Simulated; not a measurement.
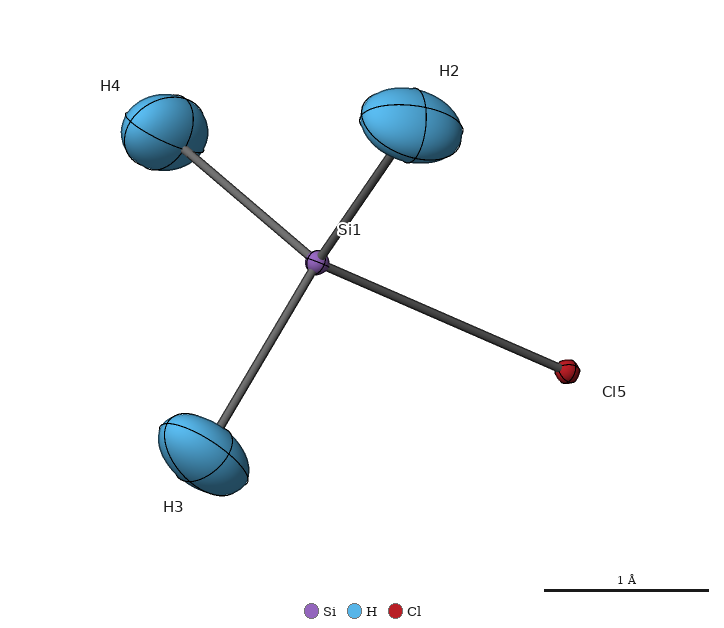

Displacement ellipsoids at the 50 % level, enlarged 1.5 times, from the internal vibrations of the free molecule (harmonic, no overall translation or rotation; no half-axis is drawn under 0.075 Å). Vibrations computed with RKS PBE0-D4/def2-TZVP. Temperature: 100 K.

List U_eq and the three principal root-mean-square amplitudes for each kind of atom.

| atom | U_eq (Å²) | rms amplitudes (Å) |
| --- | --- | --- |
| Si1 | 0.00027 | 0.010, 0.010, 0.024 |
| H2, H3, H4 | 0.0132 | 0.085, 0.106, 0.146 |
| Cl5 | 0.00014 | 0.004, 0.004, 0.020 |

Time and hardware: the PBE0-D4/def2-TZVP vibrational analysis behind this (5 atoms in its input) took 19 s (wall time) on 2 threads of Arm Neoverse V1. The host was shared, so the time is rough. The program was a development build.
